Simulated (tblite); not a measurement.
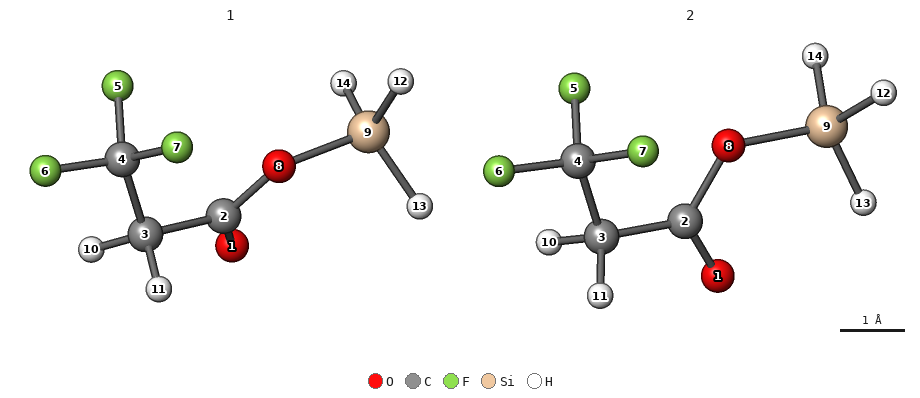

Two geometries of C₃H₅F₃O₂Si, drawn at one scale. One is the start of a relaxation, the other its converged end. Style: ball-and-stick. Shown at a tilt.

All numbers below come from GFN2-xTB geometry optimisation, gas phase in tblite 0.8.0. 

Which of the two is the end point?

Structure 1 is the relaxed one. Over 99 geometry steps the energy falls by 88.1 kJ/mol. The largest move after the best rigid fit is that of O1, 0.80 Å. Largest moves by element: O 0.80 Å, H 0.49 Å, C 0.22 Å, F 0.14 Å, Si 0.12 Å. Some distances before and after: C2–O8 1.404 → 1.308 Å, O1–C2 1.285 → 1.198 Å, O8–Si9 1.740 → 1.678 Å, C2–C3 1.485 → 1.531 Å. Bond angles that change, for instance: H12–Si9–H14 105.7° → 115.4°, O8–Si9–H12 106.8° → 97.3°, F6–C4–F7 113.6° → 106.1°. Groups turn about O8–Si9 by about 45°, C2–C3 by about 35°.

The GFN2-xTB geometry optimisation behind this (14 atoms in its input) needed 0.48 s of wall time on one thread of Arm Neoverse V2, with a peak memory of 0.18 GiB. The host was shared with other jobs, which can slow a run.
